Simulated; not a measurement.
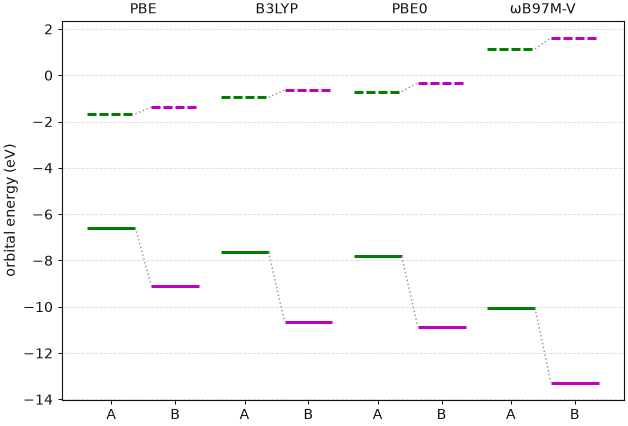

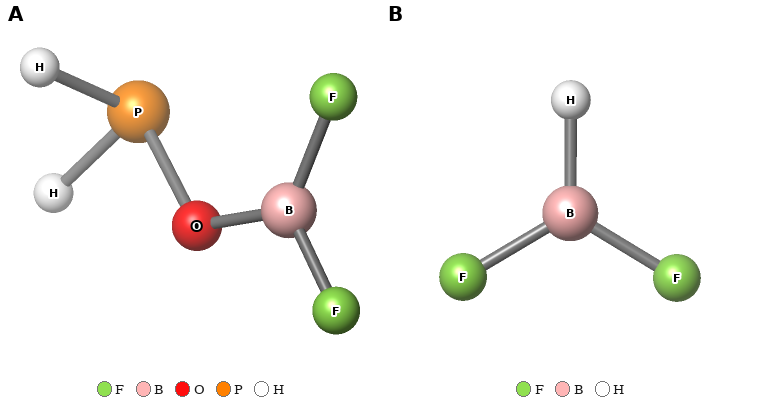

One change: A, BPH₂OF₂ (SMILES FB(F)OP), becomes B, BHF₂ (SMILES FBF). PH₂O (bound through O) on B is replaced by H. HOMO (solid) and LUMO (dashed) computed in def2-TZVPP at PBE0-D4/def2-TZVP geometries, both minima by their frequencies, gas phase. Empty levels above zero depend strongly on the basis.

Q: What does the change do to HOMO and LUMO?

A: PBE: the HOMO falls by 2.53 eV, the LUMO rises by 0.29 eV, and the separation goes from 4.91 to 7.74 eV. B3LYP: the HOMO falls by 3.01 eV, the LUMO rises by 0.32 eV, and the separation goes from 6.68 to 10.01 eV. PBE0: the HOMO falls by 3.03 eV, the LUMO rises by 0.39 eV, and the separation goes from 7.12 to 10.54 eV. ωB97M-V: the HOMO falls by 3.23 eV, the LUMO rises by 0.47 eV, and the separation goes from 11.19 to 14.88 eV.

Q: Do the functionals agree on the effect?

A: They agree on the direction for both levels; the HOMO shift lies between −3.23 and −2.53 eV and the LUMO shift between 0.29 and 0.47 eV, while the separations themselves differ by up to 7.1 eV between functionals.

Caveats: one conformer of each flexible molecule.
